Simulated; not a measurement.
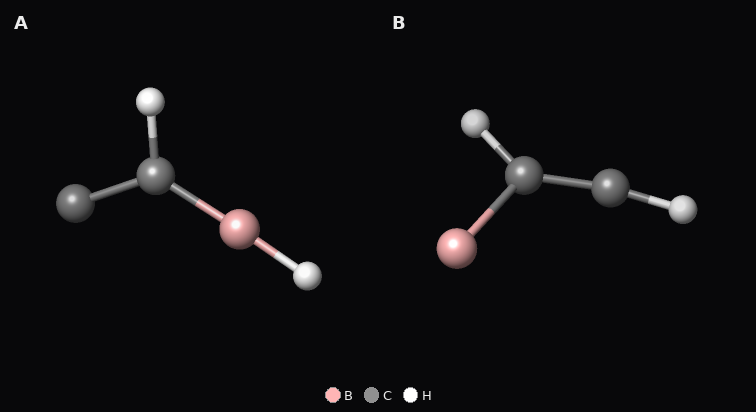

2 stationary structures of one formula. The species has charge +1 and is a spin singlet. Geometries: PBE-D4/def2-SVP. Electronic energies: PBE-D4/def2-SVP, without zero-point energy. No frequency run is at hand to confirm each as a minimum.

### Rank them by energy, lowest first.

A is lowest (Cs); B lies 0.209 eV above it (Cs).

Cost: of two timed runs behind this (inputs of 5 atoms), the shorter took 6.5 s of wall time and the longer 10 s, on 2 threads of Intel Xeon Platinum 8175M. The hosts were shared with other jobs. The program was a development build.
